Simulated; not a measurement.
# Calculations on C$_{2}$H$_{9}$NOSi

Part 1: Relaxation

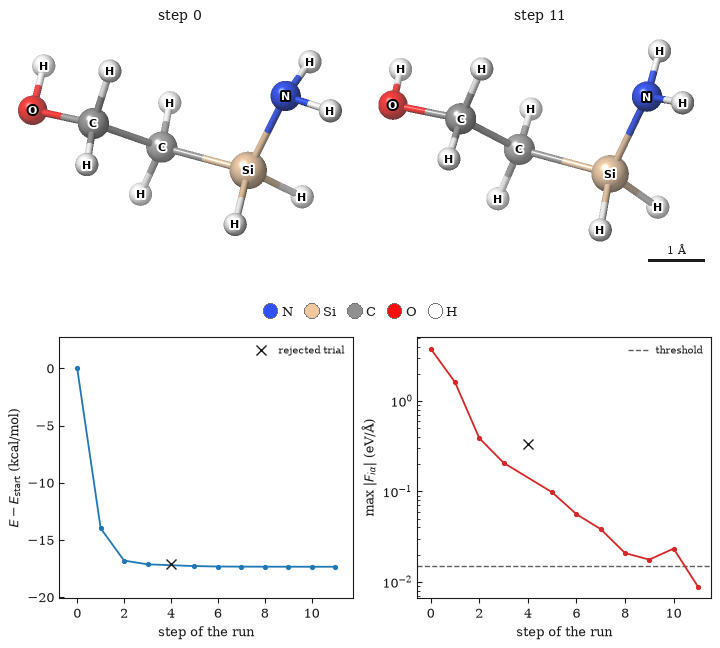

First and last geometry of a relaxation of C2H9NOSi, with the history of the run. A ball-and-stick model, seen at a tilt.

The run was meant to prepare an end point of a later path (torsion) calculation, from a guessed geometry; whether the relaxed structure still is that end point isn't judged here.

Level of theory: RKS BHLYP/def2-SVP.

Input file:
```yaml
crystal:
  periodic: [false, false, false]
  atoms:
    - { symbol: "N", position_ang: [-1.9265, 0.8246, -0.4173] }
    - { symbol: Si, position_ang: [-0.958, -0.3946, -0.9346] }
    - { symbol: C, position_ang: [0.3915, -0.6768, 0.2557] }
    - { symbol: C, position_ang: [1.5204, 0.4566, 0.3623] }
    - { symbol: O, position_ang: [2.4736, 0.0671, 1.2638] }
    - { symbol: H, position_ang: [-2.5495, 0.5689, 0.3475] }
    - { symbol: H, position_ang: [-2.6014, 1.0877, -1.1754] }
    - { symbol: H, position_ang: [-0.4144, -0.007, -2.2796] }
    - { symbol: H, position_ang: [-1.8275, -1.5583, -0.9954] }
    - { symbol: H, position_ang: [0.9515, -1.6017, 0.0222] }
    - { symbol: H, position_ang: [0.0002, -0.8711, 1.2882] }
    - { symbol: H, position_ang: [1.0163, 1.3909, 0.73] }
    - { symbol: H, position_ang: [1.8722, 0.6644, -0.6181] }
    - { symbol: H, position_ang: [2.0387, 0.02, 2.1797] }
basis:
  gaussian: { orbitals: def2-SVP }
hamiltonian:
  xc: { name: BHLYP }
relax:
  f_tol: 0.015
  max_steps: 40
```

Run as
```bash
dft run input.yaml --threads 2 --pin off --max-ram 3072MiB --backend cpu --events-out ev --progress --plain --runs-dir out
```

Question: What do the curves and the structures tell?

Answer: It converged. The atom that moves furthest after the best rigid fit is H6 (0.33 Å). Largest moves by element: H 0.33 Å, C 0.16 Å, O 0.14 Å, Si 0.10 Å, N 0.05 Å. Some distances before and after: N1–Si2 1.641 → 1.729 Å, C3–C4 1.603 → 1.519 Å, O5–H14 1.015 → 0.954 Å, Si2–C3 1.821 → 1.879 Å. Bond angles that change, for instance: N1–Si2–H9 104.8° → 114.8°, Si2–N1–H7 109.8° → 119.8°, O5–C4–H13 115.7° → 105.9°. Over 10 accepted moves (11 points after the start) the energy falls by 17.3 kcal/mol. The largest force component goes from 3.8 to 0.0089 eV/Å. The line search rejected the trial step at point 4 of the run, counted from 0. The run took 48 s on 2 threads of Arm Neoverse V1 (shared host), peak memory 0.28 GiB.

Part 2: Relaxation

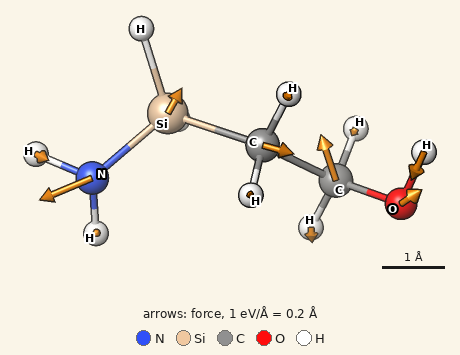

Starting geometry of C$_{2}$H$_{9}$NOSi with the computed forces as orange arrows. The picture is a ball-and-stick view, seen at a tilt.

The run was meant to prepare an end point of a later path (torsion) calculation, from a guessed geometry; whether the relaxed structure still is that end point isn't judged here.

All numbers below come from RKS BHLYP/def2-SVP.

Input
```yaml
crystal:
  periodic: [false, false, false]
  atoms:
    - { symbol: "N", position_ang: [-1.9265, 0.8246, -0.4173] }
    - { symbol: Si, position_ang: [-0.958, -0.3946, -0.9346] }
    - { symbol: C, position_ang: [0.3915, -0.6768, 0.2557] }
    - { symbol: C, position_ang: [0.34501, -2.03655, 1.10382] }
    - { symbol: O, position_ang: [1.40069, -2.06713, 1.97421] }
    - { symbol: H, position_ang: [-2.5495, 0.5689, 0.3475] }
    - { symbol: H, position_ang: [-2.6014, 1.0877, -1.1754] }
    - { symbol: H, position_ang: [-0.4144, -0.007, -2.2796] }
    - { symbol: H, position_ang: [-1.8275, -1.5583, -0.9954] }
    - { symbol: H, position_ang: [0.43254, 0.12241, 1.01933] }
    - { symbol: H, position_ang: [1.39764, -0.61107, -0.23449] }
    - { symbol: H, position_ang: [0.43724, -2.88472, 0.37283] }
    - { symbol: H, position_ang: [-0.61764, -2.11661, 1.54543] }
    - { symbol: H, position_ang: [2.25586, -2.10792, 1.429] }
basis:
  gaussian: { orbitals: def2-SVP }
hamiltonian:
  xc: { name: BHLYP }
relax:
  f_tol: 0.015
  max_steps: 40
```

Launched with:
```bash
dft run input.yaml --threads 2 --pin off --max-ram 3072MiB --backend cpu --events-out ev --progress --plain --runs-dir out
```

> Is this structure relaxed? If not, where do the atoms go?

It isn't relaxed: the largest force vector, on N1, is 4.73 eV/Å. The final displacements have little in common with the starting forces (cosine between the two patterns 0.07). The atom that moves furthest after the best rigid fit is H9 (1.03 Å). By element the largest moves are H 1.03 Å, N 0.54 Å, C 0.32 Å, Si 0.20 Å, O 0.16 Å. Among the contacts that change: N1–Si2 1.641 → 1.727 Å, C3–C4 1.603 → 1.519 Å, O5–H14 1.015 → 0.954 Å, Si2–C3 1.821 → 1.880 Å. Among the angles between lasting bonds that change: O5–C4–H13 115.7° → 105.7°, Si2–N1–H7 109.8° → 119.6°, N1–Si2–H9 104.8° → 114.2°. Among other motions, groups turn about Si2–C3 by about 55°. The energy falls by 78.7 kJ/mol in 20 accepted moves (21 points after the start). Largest force component: 3.8 eV/Å at the start, 0.014 eV/Å at the end. The line search rejected the trial step at point 13 of the run, counted from 0. The run took 87 s on 2 threads of Arm Neoverse V1, with other jobs on the host, peak memory 0.28 GiB.

Part 3: Path

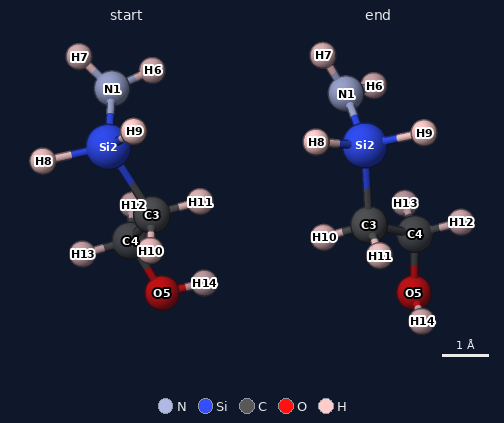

The two relaxed end points of a path for C2H9NOSi. Style: ball-and-stick. Shown from a free direction.

The calculation used RKS BHLYP/def2-SVP.

Set-up: 7 movable images; climbing image; force threshold 0.03 eV/Å; iteration limit 52.

Start:
```xyz
14

N    -1.9455    0.8503   -0.4576
Si   -0.9786   -0.4958   -0.9484
C     0.4412   -0.7319    0.2597
C     1.3700    0.4598    0.4203
O     2.4497    0.2084    1.2758
H    -2.4079    0.8542    0.4371
H    -2.4938    1.3474   -1.1399
H    -0.4828   -0.1736   -2.3087
H    -1.7074   -1.7923   -1.0307
H     1.0217   -1.6072   -0.0558
H     0.0067   -0.9974    1.2348
H     0.7942    1.3361    0.7486
H     1.8088    0.7227   -0.5466
H     2.1107   -0.0101    2.1406
```

End:
```xyz
14

N    -1.6204    0.9900   -1.1920
Si   -1.1356   -0.5813   -0.6642
C     0.6624   -0.5706   -0.1138
C     0.9972    0.3750    1.0270
O     2.3585    0.4001    1.3478
H    -1.6507    1.7689   -0.5542
H    -2.3386    1.0800   -1.8917
H    -1.3060   -1.4887   -1.8234
H    -1.9479   -1.1263    0.4620
H     1.2872   -0.3203   -0.9784
H     0.9182   -1.6004    0.1741
H     0.3886    0.1273    1.9107
H     0.7403    1.4010    0.7462
H     2.6339   -0.4840    1.5787
```

**What barrier does the band find between them, and by what path?**

The energy climbs by 0.085 eV to image 4 and then falls by 0.064 eV, so the end point sits at +0.021 eV. The motion is a rotation about the Si2–C3 bond by about 120°. No bond forms or breaks between the ends. The band converged in 8 iterations, with a climbing image at the top. At the top, the vibrational analysis gives one imaginary mode (98i cm⁻¹), as a transition state must have.

Energies of the converged images:

| image | path (Å) | E (eV) |
| --- | --- | --- |
| 0 | 0.00 | 0.000 |
| 1 | 0.66 | 0.011 |
| 2 | 1.31 | 0.039 |
| 3 | 1.97 | 0.071 |
| 4 | 2.63 | 0.085 |
| 5 | 3.23 | 0.074 |
| 6 | 3.84 | 0.050 |
| 7 | 4.44 | 0.029 |
| 8 | 5.04 | 0.021 |

The geometry at the top of the path:

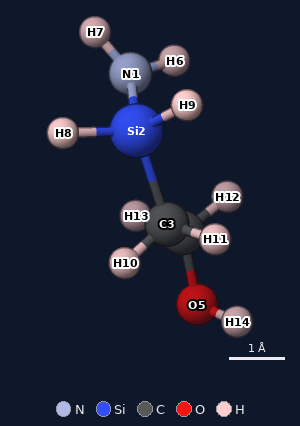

The run took 3.8 min on 2 threads of Arm Neoverse V1, with other jobs on the host, peak memory 0.28 GiB.
